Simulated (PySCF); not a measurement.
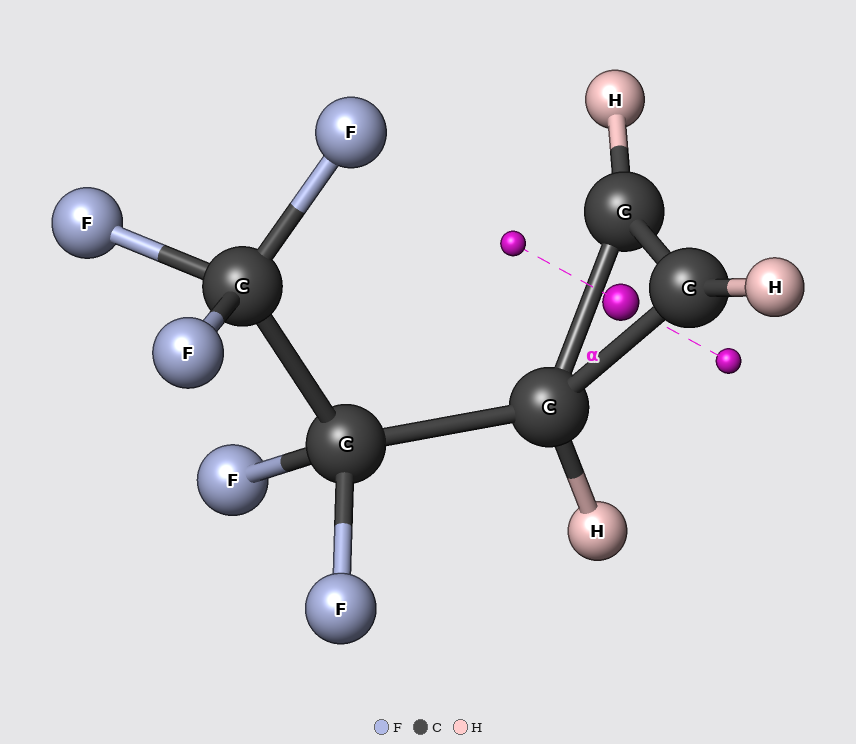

The small points mark where nucleus-independent chemical shifts (NICS) were computed: at the centre of each lettered ring and 1 Å above and below it. Geometry: an image of a reaction path computed with GFN2-xTB, not a minimum. Properties computed with GIAO PBE0/pcSseg-1 NMR shielding, non-relativistic, gas phase (PySCF 2.14.0).

Give NICS(0), NICS(1) and the out-of-plane component NICS(1)zz for each ring (means of the two sides).

```tsv
ring	members	NICS(0)	NICS(1)	NICS(1)zz
α	C3	−30.6	−7.4	−20.8
```

Values in ppm.

The PBE0/pcSseg-1 NMR shielding run behind this (13 atoms in its input) needed 22 s of wall time on one thread of Arm Neoverse V1, with a peak memory of 0.89 GiB. The host was shared with other jobs.
